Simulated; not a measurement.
## Electronic structure of C2H5F2NO (SMILES COC(N)(F)F) in real space

The calculation's input:

```
crystal:
  periodic: [false, false, false]
  atoms:
    - { symbol: C, position_ang: [-1.51945, 0.26279, -0.0002] }
    - { symbol: O, position_ang: [-0.55103, -0.33149, -0.8386] }
    - { symbol: C, position_ang: [0.65038, -0.61289, -0.13899] }
    - { symbol: "N", position_ang: [1.50934, 0.57017, -0.11565] }
    - { symbol: F, position_ang: [0.42201, -1.06625, 1.15663] }
    - { symbol: F, position_ang: [1.30817, -1.61944, -0.82337] }
    - { symbol: H, position_ang: [-1.91184, -0.47348, 0.73436] }
    - { symbol: H, position_ang: [-2.3739, 0.58902, -0.62788] }
    - { symbol: H, position_ang: [-1.12965, 1.16386, 0.51946] }
    - { symbol: H, position_ang: [1.14271, 1.24131, 0.59624] }
    - { symbol: H, position_ang: [2.45325, 0.27641, 0.22577] }
basis:
  gaussian:
    orbitals: cc-pVDZ
hamiltonian:
  xc: pbe0
output:
  orbitals: {}
```

Run with:

```sh
python run_energy.py --xc PBE0
```

The calculation used an electronic-structure code, SCF PBE0, Gaussian basis.

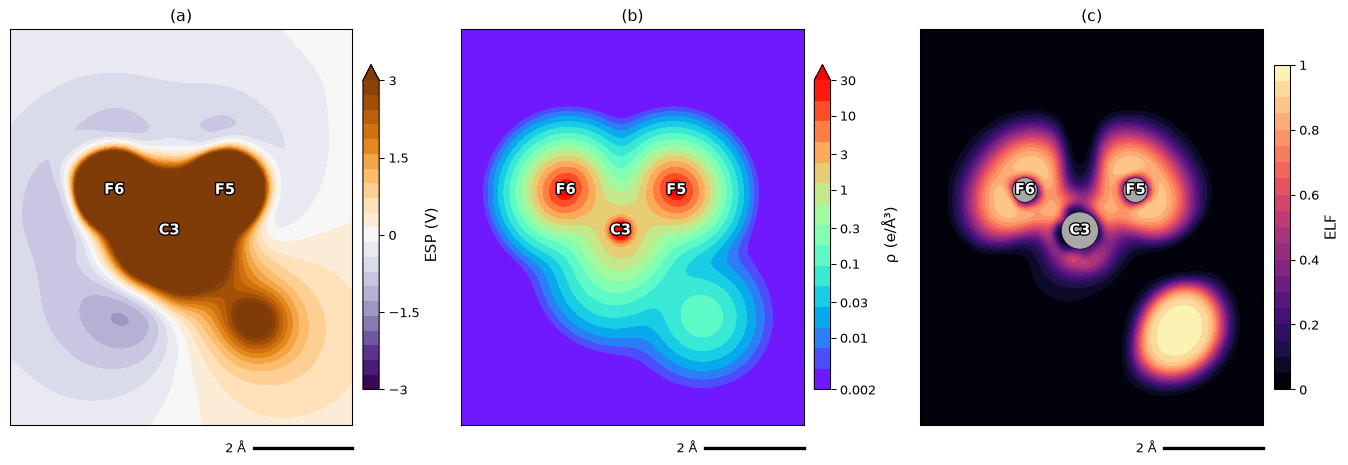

Figure 1. (a) electrostatic potential; (b) total electron density; (c) electron localisation function on the plane of atoms F5, C3 and F6. Grey discs cover the atomic cores in the ELF map.

What does the map show?

Answer.
- Atoms in the plane: C and F.
- C–F (1.38 Å): ρ at the midpoint is about 2.1 e/Å³, with its minimum of 1.7 e/Å³ about 0.5 Å from C; the ELF peaks at about 0.85 between the atoms, as expected for a polar covalent bond.
- The ELF also peaks beside F5 and F6, away from the bonds: lone-pair regions.
- In this plane, outside the dense part of the molecule, the potential is most negative (−1.3 V) near N4, which lies off the plane.

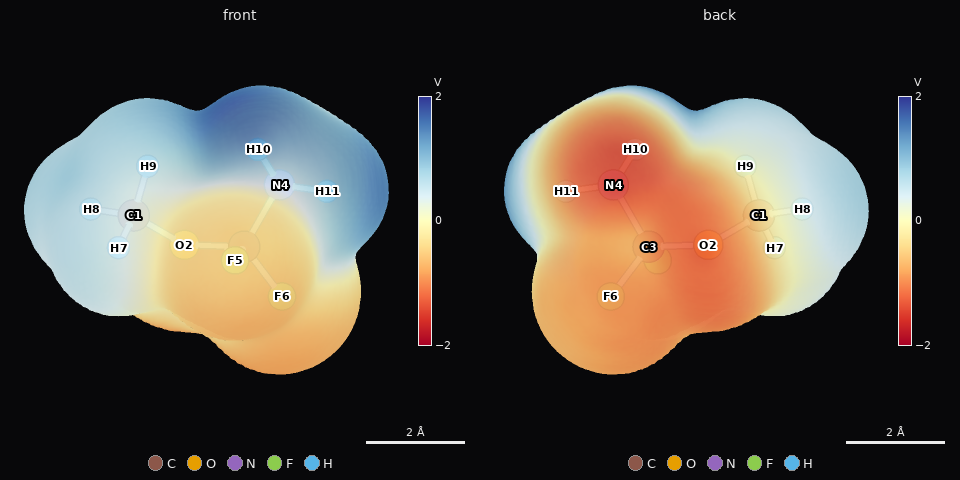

Figure 2. The molecular electrostatic potential painted on the density surface at 0.001 e/bohr³, seen from the front and from behind; the colour scale runs from red (negative) to blue (positive).

Describe the electrostatic potential map.

Answer. The most negative region (about −1.4 V) lies over N4, the most positive (about +1.7 V) over H10. N4 is a likely acceptor of a hydrogen bond.

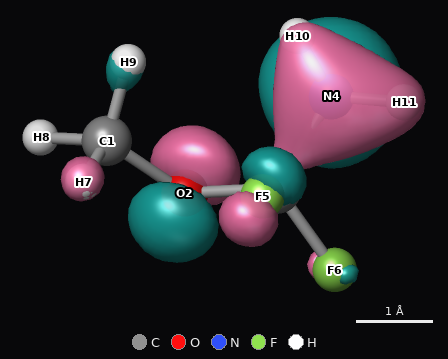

Figure 3. The HOMO at ±0.15 Å⁻³ᐟ² (teal and pink are the two phases), seen across its widest extent.

Where does this orbital lie, and at what energy?

Answer. Its weight (Hirshfeld) is mainly on N4 (about 60 %) and O2 (about 15 %). Its energy is −7.99 eV.

Time and hardware: the run behind this (11 atoms in its input) took 3.7 s of wall time on one thread of Arm Neoverse V1. The host was shared, so the time is rough. The program was a development build.
